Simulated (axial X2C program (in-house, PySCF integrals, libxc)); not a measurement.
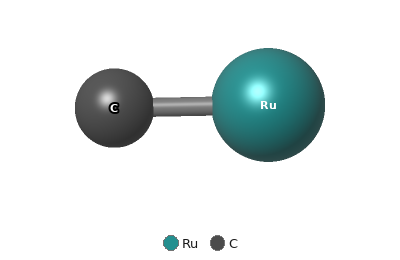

The molecule at the reference distance of 1.620 Å.

# RuC⁻: relativistic diatomic calculation

RuC⁻, single determinant with Ω = 1/2 (not the lowest found). The distance is the PBE0 minimum at charge −1. Computed at this level: expectation values, HF and Kohn-Sham, two-component X2C with atomic mean-field Coulomb and Gaunt terms, Ru dyall-acv3z, C dyall-av3z (cores contracted) (axial X2C program (in-house, PySCF integrals, libxc)).

## Input
```
{"zs": [44, 6], "q": -1, "bas": ["dyall-acv3z", "dyall-av3z"], "r0": 1.81, "levels": ["PBE0", "HF", "PBE50", "PBE", "LDA"], "nst": 3}
```

The line is the task of a batch: nuclear charges, charge, bases, the levels to run, a first guess of the distance and further settings. This report covers the levels named above. The log is that of the reference distance, started from orbitals converged before.

Hardware: 1 thread of Arm Neoverse N1, 98 GiB of memory available, shared host.

The run was one of a batch that the task file lists, launched with:
```bash
python <driver script> task.json out
```

## The program's output
```
two-component X2C + atomic mean field  PBE0
basis functions 217  fitting functions 1032  grid points 5074
iter        total energy     max residual
   1      -4566.295117572     5.12e-06
   2      -4566.295117573     1.18e-05
   3      -4566.295117575     3.20e-06
   4      -4566.295117576     1.93e-06
converged
one-electron -6476.04427742  Coulomb 1965.63054530  exact exchange -34.36957215  xc functional -105.50819007  nuclear repulsion 86.23628622  atomic mean-field constant -2.23990946
```

## Expectation values by level of theory

| quantity | PBE0 | HF | PBE50 | PBE | LDA |
| --- | --- | --- | --- | --- | --- |
| effective field for an electron dipole moment (GV/cm) | −2.66 | −3.63 | −2.81 | −2.54 | −2.69 |
| field gradient at the first nucleus (a.u.) | 4.21 | 4.81 | 4.73 | 3.69 | 3.70 |
| field gradient at the second nucleus (a.u.) | −0.284 | −0.172 | −0.275 | −0.286 | −0.298 |
| A∥/gI, first nucleus (MHz) | 3000 | 507 | 2670 | 3270 | 3540 |
| A∥/gI, second nucleus (MHz) | 35.0 | −59.8 | 27.7 | 44.2 | 49.5 |

Each column comes from one determinant, in a basis with contracted cores. The levels disagree widely: A∥/gI at the first nucleus runs from 507 to 3540 MHz and A∥/gI at the second nucleus runs from −59.8 to 49.5 MHz. They may not all have settled in the same state, and these values aren't reliable properties of the molecule.

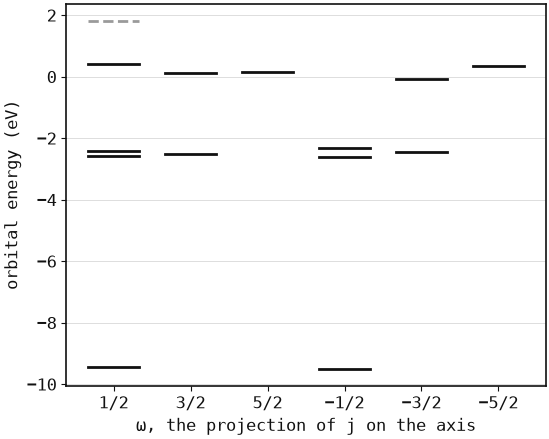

Orbital energies (PBE0) near the frontier at 1.62 Å, filled (solid) and empty (dashed). The highest filled spinor (1/2; 54 % Ru s, 20 % Ru p) lies at 0.40 eV, the lowest empty one (1/2; 95 % Ru p, 3 % Ru s) at 1.80 eV. A filled level above zero is held only by the finite basis .

## Summary

- outcome: converged; the levels of theory disagree widely; a filled level lies above zero
- wall time: 9.1 s
- peak memory: 0.43 GiB

## Remarks

The highest filled level (PBE0, up to 0.40 eV) lies above zero. That is common for anions, where the functional's self-interaction leaves the outer electrons unbound; only the finite basis holds them, so such levels depend on it.
